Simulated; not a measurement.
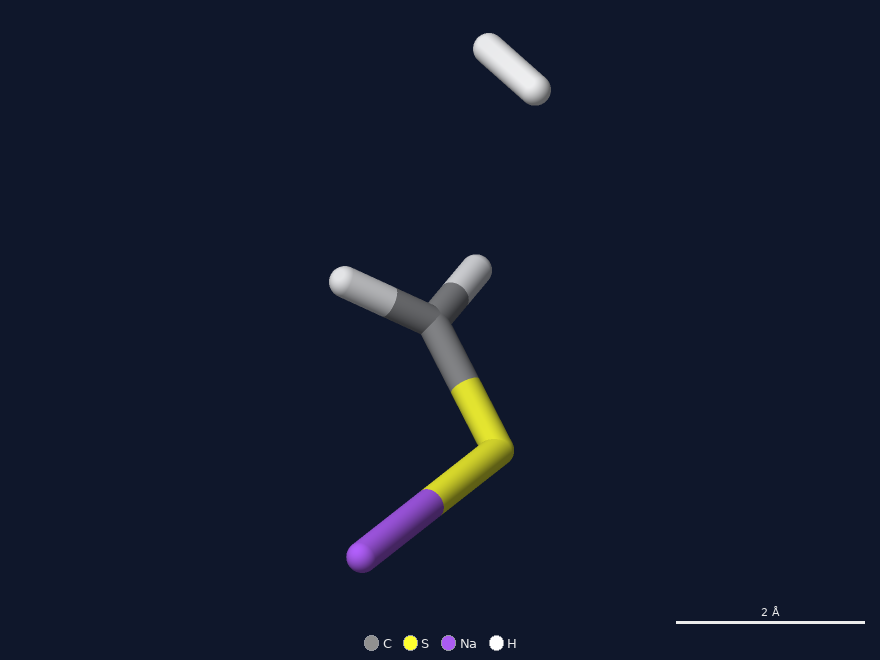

Every bond is drawn as one stick, whatever its order.

State: charge +1, singlet. The geometry was computed by an optimisation with PBE-D4/def2-SVP. No frequency run is at hand to confirm it as a minimum.

What does the picture show?

Formula CH4NaS(+). Judged by distances it falls into 2 fragments: CH2NaS, H2. The point group is C1. Coordination: 1 C trigonal planar; 1 S bent.

Timing: the run behind this (7 atoms in its input) took 39 s on 2 threads of Arm Neoverse V1. The host was shared with other jobs. The program was a development build.
